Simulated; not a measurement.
# Band structure of 1T-SnI₂ monolayer

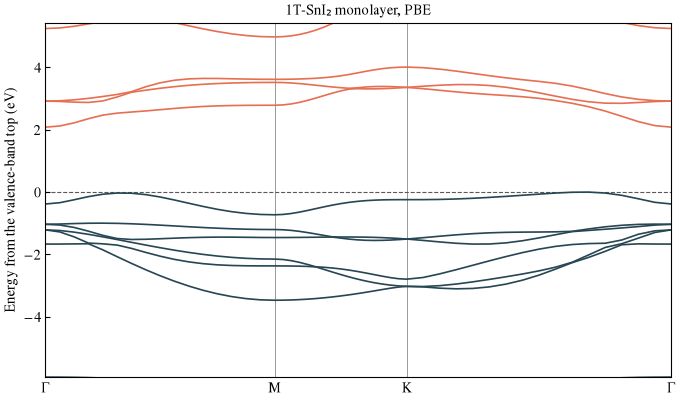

1T-SnI₂ monolayer; a = 4.468 Å in the plane. These bands were calculated with the PBE functional (a plane-wave cutoff of 420 eV and 12 × 12 × 1 k-points). Zero is the top of the valence band.

Along this path the valence-band top lies between Γ and K (about 31 % of the way from Γ) and the conduction-band bottom at Γ. The gap between them is 2.08 eV and indirect; the smallest vertical gap is 2.46 eV, between Γ and K (about 6 % of the way from Γ). The uppermost valence band stands alone and spans 0.7 eV. A gap of 0.3 eV parts them from the next set. PBE as a rule gives too small a gap, so the measured one is probably larger. Spin–orbit coupling is left out.

Run time: 24 s on 2 threads of Arm Neoverse V1, shared host (SCF, bands and DOS, PBE-D3(BJ), SnI2, 3 atoms, k-mesh 12×12×1, cutoff 420 eV).
